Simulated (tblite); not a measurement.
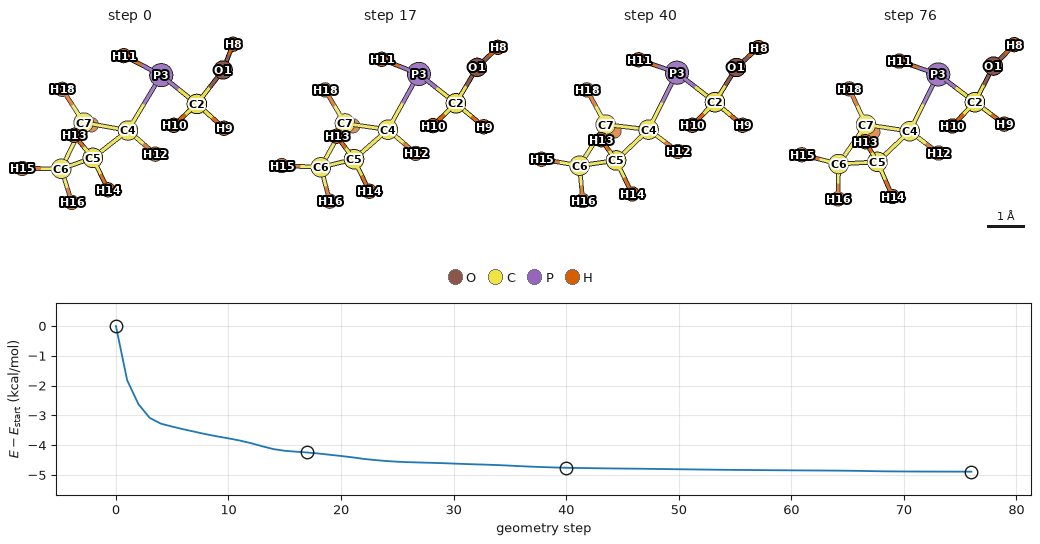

Frames of a relaxation of C5H11OP, marked on the history of the run. The picture is a ball-and-stick view, seen from a free direction.

Method: GFN2-xTB geometry optimisation, gas phase (tblite 0.8.0). 

What happens along the run?

After 76 geometry steps the energy has fallen by 4.89 kcal/mol. The atom that moves furthest after the best rigid fit is an H atom (0.46 Å). By element the largest moves are H 0.46 Å, O 0.29 Å, C 0.18 Å, P 0.10 Å. Some distances before and after: C–P 1.842 → 1.877 Å, C–O 1.433 → 1.404 Å, C–P 1.881 → 1.857 Å, H–P 1.420 → 1.400 Å. Bond angles that change, for instance: O–C–H 106.7° → 111.5°, C–O–H 105.1° → 109.1°, C–C–C 86.7° → 89.8°. Among other motions, torsion angles change about C–O by about 25°. From step 0 to 17: the O atom moves most (0.18 Å), energy −4.24 kcal/mol. From step 17 to 40: an H atom moves most (0.21 Å), energy −0.51 kcal/mol. From step 40 to 76: an H atom moves most (0.15 Å), energy −0.13 kcal/mol.

```csv
step,"E − E(0), kcal/mol"
0,0.00
1,-1.82
2,-2.62
3,-3.08
4,-3.28
5,-3.37
6,-3.46
7,-3.55
8,-3.63
9,-3.70
10,-3.77
13,-4.03
17,-4.24
20,-4.36
24,-4.53
27,-4.58
31,-4.63
34,-4.67
38,-4.73
41,-4.76
45,-4.78
48,-4.79
52,-4.81
55,-4.83
59,-4.84
62,-4.85
66,-4.86
69,-4.88
73,-4.88
76,-4.89
```

The GFN2-xTB geometry optimisation behind this (18 atoms in its input) took 0.46 s (wall time) on one thread of Arm Neoverse V1, with a peak memory of 0.18 GiB. The host was shared with other jobs, which can slow a run.
